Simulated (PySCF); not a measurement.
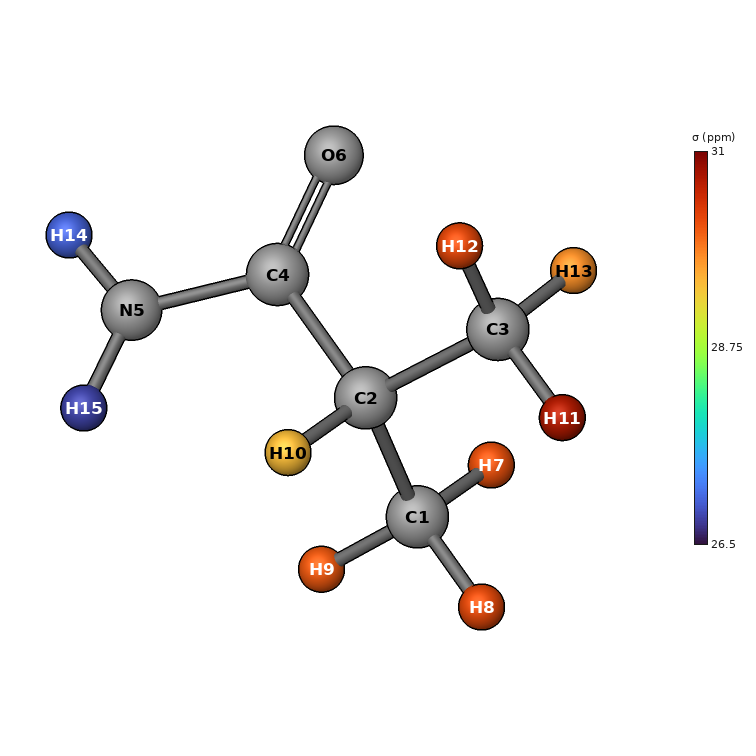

Atoms are coloured by their isotropic NMR shieldings (H only, the others grey). Computed geometry: PBE0-D3(BJ)/def2-SVP optimisation. No frequency run is at hand to confirm it as a minimum. Level of theory: GIAO PBE0/pcSseg-1 NMR shielding, non-relativistic, gas phase (PySCF 2.14.0).

Give the isotropic NMR shieldings of the H atoms atom by atom.

```json
{"atom": "H7", "σ (ppm)": "30.15"}
{"atom": "H8", "σ (ppm)": "30.21"}
{"atom": "H9", "σ (ppm)": "30.09"}
{"atom": "H10", "σ (ppm)": "29.49"}
{"atom": "H11", "σ (ppm)": "30.66"}
{"atom": "H12", "σ (ppm)": "30.21"}
{"atom": "H13", "σ (ppm)": "29.77"}
{"atom": "H14", "σ (ppm)": "27.03"}
{"atom": "H15", "σ (ppm)": "26.82"}
```

Run time: the PBE0/pcSseg-1 NMR shielding run behind this (15 atoms in its input) needed 13 s (wall time) on one thread (processor not recorded).
